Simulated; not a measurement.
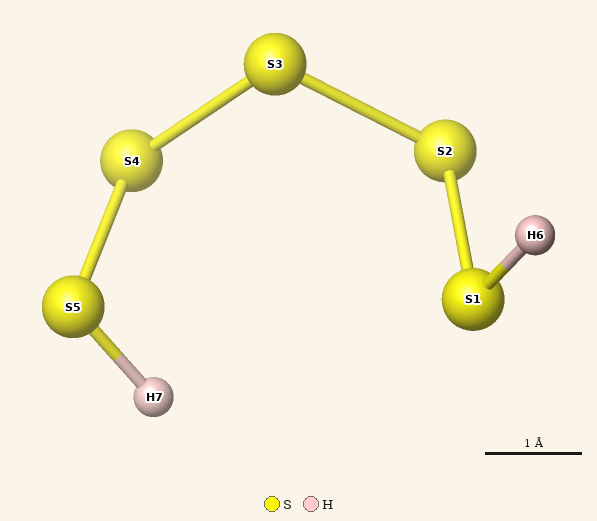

*The structure (ball-and-stick view, seen at a tilt; atoms are numbered from 1 in the order of the input).*

## H2S5: single-point calculation

H2S5, computed with MRCI/3-21G, RHF.

The geometry comes from this level: GFN2-xTB.

### The input
```yaml
crystal:
  periodic: [false, false, false]
  atoms:
    - symbol: S
      position_ang: [-1.201840, 1.251000, -1.121180]
    - symbol: S
      position_ang: [-1.575680, 0.619200, 0.793830]
    - symbol: S
      position_ang: [0.247650, 0.342770, 1.709330]
    - symbol: S
      position_ang: [0.852730, -1.575680, 1.279990]
    - symbol: S
      position_ang: [1.921080, -1.499580, -0.463690]
    - symbol: H
      position_ang: [-1.146470, 2.565320, -0.887800]
    - symbol: H
      position_ang: [0.902530, -1.703040, -1.310470]
basis:
  gaussian:
    orbitals: 3-21G.json
    fitting: {mean_field: cc-pVTZ-jkfit, correlation: cc-pVTZ-rifit}
correlation:
  method: fic_mrcisd_q
  active_space: {window: {electrons: 6, orbitals: 5}}
  frozen_orbitals: {H: 0, S: 5}
accuracy: high
total_charge: 0
magnetization: {spin_polarized: false}
```

Run as:
```bash
dft run input.yaml --threads 1 --pin off --max-ram 3480MiB --events-out events.jsonl --progress --plain --runs-dir runs
```

### What the program printed
```
Functional definition: HF
  name "HF"
  exchange = exact_x
  correlation = 0
1335 factors; integrals over basis functions are off by at most 1.3e-4 eV
mean field evaluation 1: about -53846.6022 eV, gradient 1.7e1 eV
mean field evaluation 2: about -53847.7916 eV, gradient 4.4e0 eV
mean field evaluation 4: about -53847.8800 eV, gradient 4.0e-1 eV
mean field -53847.88211449 eV, -1978.8731683020 hartree, gradient 1.2e-8 eV, S^2 0.000000; 0 other end points of the search recorded, 0 dependent functions left out
reference -53847.88211449 eV, -1978.8731683020 hartree; 41, 41 occupied and 28, 28 virtual orbitals, 1335 factors
state -53848.99685287 eV, -1978.9141341821 hartree
contracted CI cycle   1: correlation 0.00000000 eV, 0.0000000000 hartree, residual 1.98e1 eV
contracted CI cycle   2: correlation -6.50490118 eV, -0.2390507093 hartree, residual 3.30e0 eV
contracted CI cycle   3: correlation -6.72518791 eV, -0.2471460973 hartree, residual 8.64e-1 eV
contracted CI cycle   4: correlation -6.74054265 eV, -0.2477103735 hartree, residual 2.32e-1 eV
contracted CI cycle   5: correlation -6.74188143 eV, -0.2477595728 hartree, residual 8.27e-2 eV
contracted CI cycle   6: correlation -6.74203729 eV, -0.2477653004 hartree, residual 2.79e-2 eV
contracted CI cycle   7: correlation -6.74205490 eV, -0.2477659478 hartree, residual 8.91e-3 eV
contracted CI cycle   8: correlation -6.74205663 eV, -0.2477660110 hartree, residual 2.94e-3 eV
contracted CI cycle   9: correlation -6.74205682 eV, -0.2477660183 hartree, residual 1.03e-3 eV
contracted CI cycle  10: correlation -6.74205685 eV, -0.2477660192 hartree, residual 3.57e-4 eV
contracted CI cycle  11: correlation -6.74205685 eV, -0.2477660193 hartree, residual 1.21e-4 eV
contracted CI cycle  12: correlation -6.74205685 eV, -0.2477660193 hartree, residual 4.16e-5 eV
contracted CI cycle  13: correlation -6.74205685 eV, -0.2477660193 hartree, residual 1.44e-5 eV
contracted CI cycle  14: correlation -6.74205685 eV, -0.2477660193 hartree, residual 4.77e-6 eV
state -53848.99685287 eV, -1978.9141341821 hartree; corrected -53856.63191558 eV, -1979.1947175613 hartree
Total energy: -53856.63191558 eV, -1979.1947175613 hartree
```

### Summary

```csv
quantity,value
outcome,converged
total energy,−1979.194718 hartree
SCF energy,−1978.873168 hartree
correlation energy,−0.321549 hartree
basis functions,69
SCF solution under orbital rotations,stable
hardware,"1 thread of Intel Xeon @ 2.50GHz (Skylake/Cascade Lake), 189 GiB of memory available, shared host"
wall time,39 s
peak memory,0.34 GiB
```
